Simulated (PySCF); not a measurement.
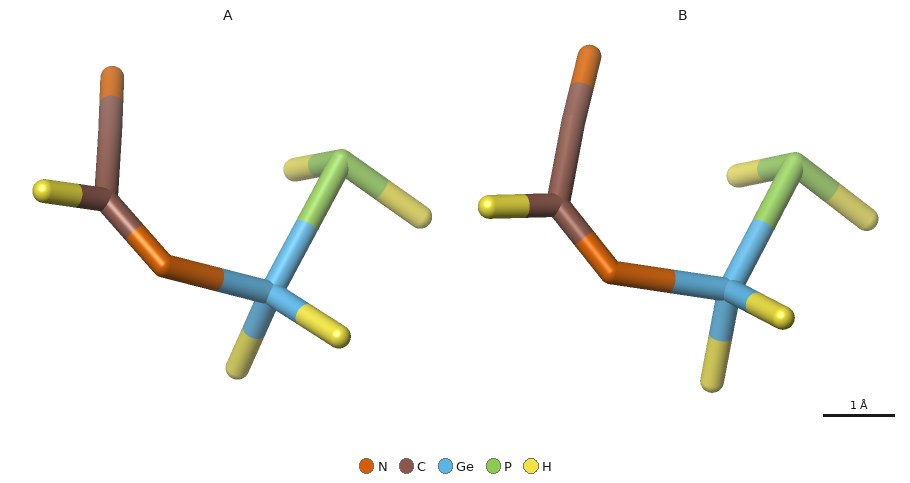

Two geometries of C₂H₅GeN₂P, drawn at one scale. One is the start of a relaxation, the other its converged end. The picture is a stick view, seen at a tilt.

Computed with PySCF 2.14.0, density-fitted response routines, PBE0-D3(BJ)/def2-SVP geometry optimisation, gas phase. 

Q: Which one is relaxed?

A: Structure A is the relaxed one. The start comes from GFN2-xTB. Its atoms were then displaced at random by about 0.01 Å. Over 14 geometry steps the energy falls by 21.1 kJ/mol. The atom that moves furthest after the best rigid fit is an N atom (0.59 Å). Largest moves by element: N 0.59 Å, H 0.45 Å, C 0.25 Å, P 0.18 Å, Ge 0.07 Å. Among the contacts that change: H–P 1.379 → 1.426 Å, Ge–H 1.497 → 1.540 Å, C–N 1.229 → 1.263 Å, C–C 1.424 → 1.456 Å. Bond angles that change, for instance: H–Ge–H 104.5° → 110.5°, N–Ge–H 97.9° → 103.8°, P–Ge–H 120.7° → 115.4°. Among other motions, groups turn about Ge–N by about 25°.

The PBE0-D3(BJ)/def2-SVP geometry optimisation behind this (11 atoms in its input) took 2.2 min on one thread of Arm Neoverse V1, with a peak memory of 0.55 GiB. The host was shared with other jobs, which can slow a run.
